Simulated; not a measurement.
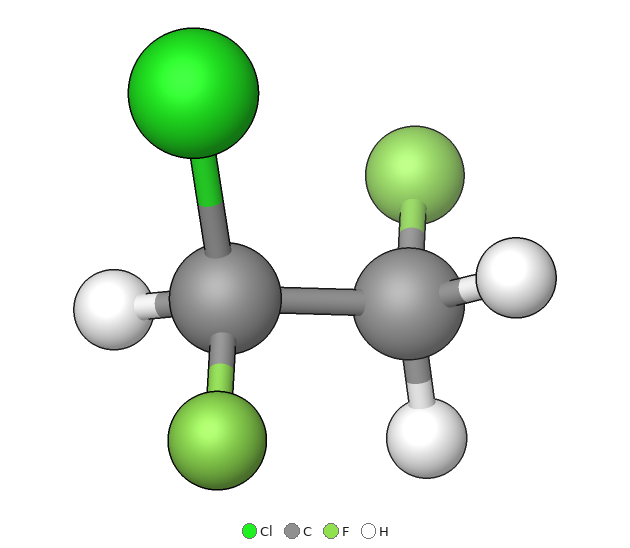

Every bond is drawn as one stick, whatever its order.

The computed structure is the end point of a PBE0-D4/def2-TZVP optimisation.

Question: Count the atoms of each element.

Answer: C₂H₃ClF₂, 8 atoms: 2 carbon, 3 hydrogen, 1 chlorine and 2 fluorine.

Question: Count the bonded pairs by element.

Answer: 3 C–H, 2 C–F, 1 C–Cl, 1 C–C. Sticks follow a distance rule.

The parts below concern this one geometry. Atoms keep their numbers from picture to picture.

Shape

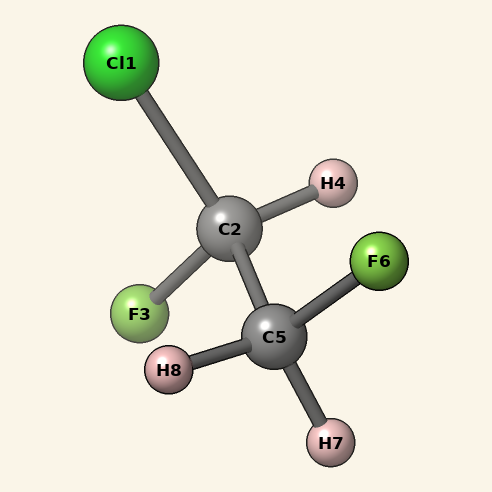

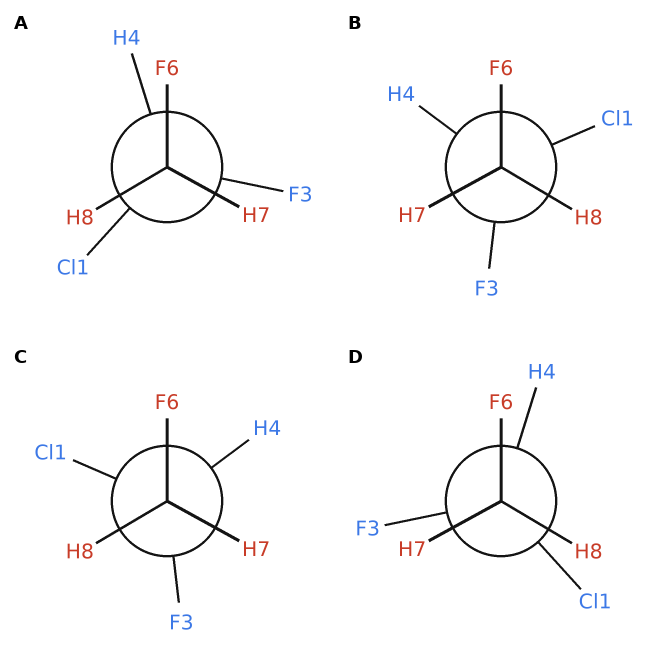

Distant atoms are faded towards the background colour. Bonds that would overlap in a projection are set slightly apart.

Question: Which Newman projection shows the view along C5–C2, with C5 in front?

Answer: C. The torsion angle F6–C5–C2–Cl1 is −66°, synclinal (gauche).

Electronic properties

Level of theory: RKS PBE-D4/def2-TZVPP.

Question: What is the dispersion correction?

Answer: −13.6 kJ/mol.

Dipole moment

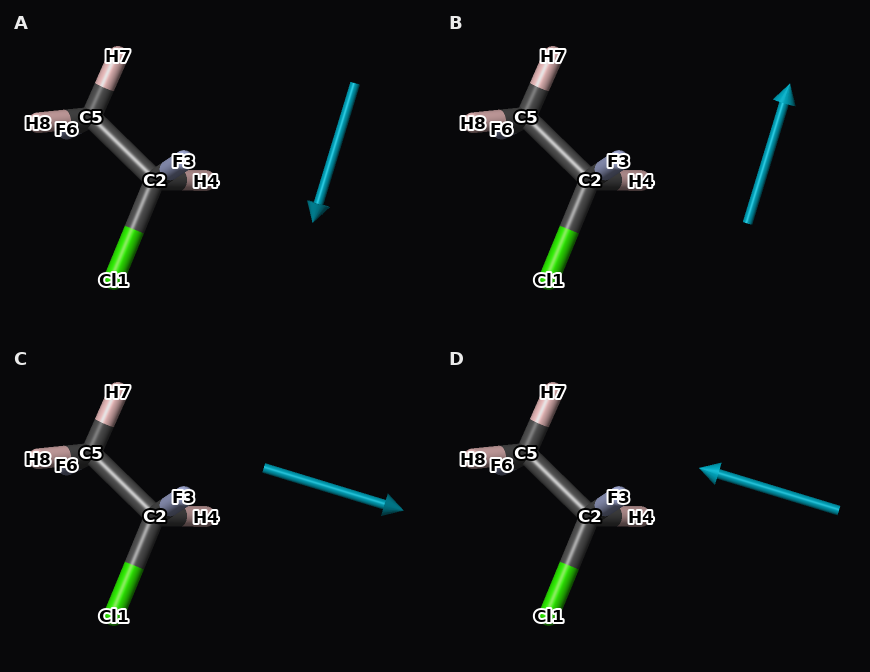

The same molecule four times, each with an arrow. Method: RKS PBE0-D4/def2-TZVP.

Question: Which arrow points along the dipole moment, from the negative to the positive end?

Answer: B. The dipole moment is 1.42 D; it points from the side of Cl1 to the side of H7 (the outermost atoms at the two ends).

Thermal motion

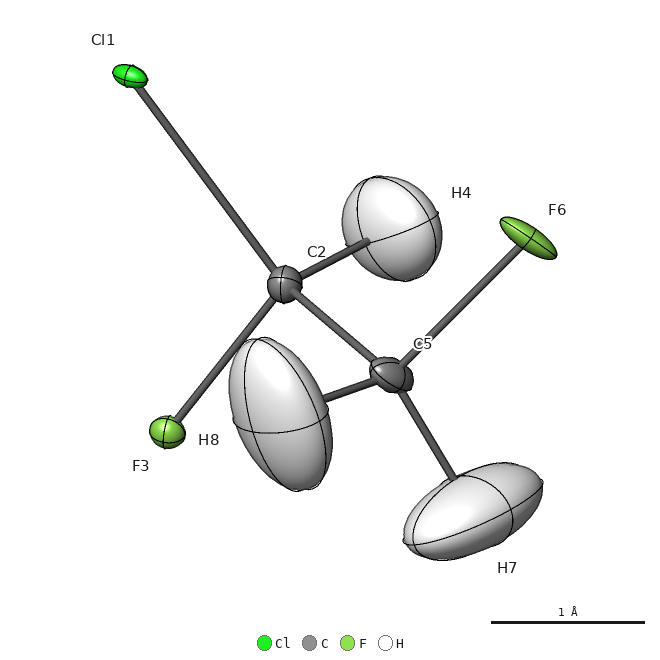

Displacement ellipsoids at the 50 % level, enlarged 2 times, from the internal vibrations of the free molecule (harmonic, no overall translation or rotation; no half-axis is drawn under 0.075 Å). Vibrations computed with RKS PBE0-D4/def2-TZVP. Temperature: 100 K.

List U_eq and the three principal root-mean-square amplitudes for each kind of atom.

```tsv
atom	U_eq (Å²)	rms amplitudes (Å)
Cl1	0.00077	0.010, 0.023, 0.041
C2	0.0017	0.037, 0.040, 0.047
F3	0.0013	0.033, 0.037, 0.039
H4	0.0128	0.081, 0.117, 0.134
C5	0.0023	0.034, 0.041, 0.064
F6	0.0024	0.025, 0.038, 0.071
H7	0.0181	0.082, 0.122, 0.181
H8	0.0182	0.083, 0.126, 0.178
```

Charges

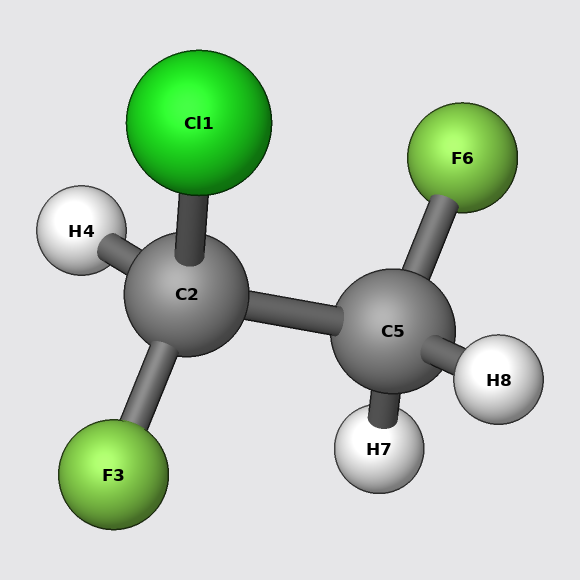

The questions are on Mulliken charges. Method: RKS PBE0-D4/def2-TZVP.

Question: Which atom carries the highest charge (most positive or least negative)?

Answer: C2 (0.13 e).

Question: And the lowest?

Answer: F6 (−0.21 e).

Give the Mulliken charges atom by atom.

```json
{"atom": "Cl1", "value (e)": "−0.11"}
{"atom": "C2", "value (e)": "0.13"}
{"atom": "F3", "value (e)": "−0.18"}
{"atom": "H4", "value (e)": "0.12"}
{"atom": "C5", "value (e)": "0.01"}
{"atom": "F6", "value (e)": "−0.21"}
{"atom": "H7", "value (e)": "0.12"}
{"atom": "H8", "value (e)": "0.12"}
```

Mulliken values depend strongly on the basis set and can even reverse the polarity of a bond.

Wall time of the runs with 8 atoms in the input: PBE-D4/def2-TZVPP, 1.3 s; PBE0-D4/def2-TZVP, 26 s; PBE0-D4/def2-TZVP vibrational analysis, 71 s. They ran on 4 threads (processor not recorded). This isn't a like-for-like benchmark. The program was a development build.
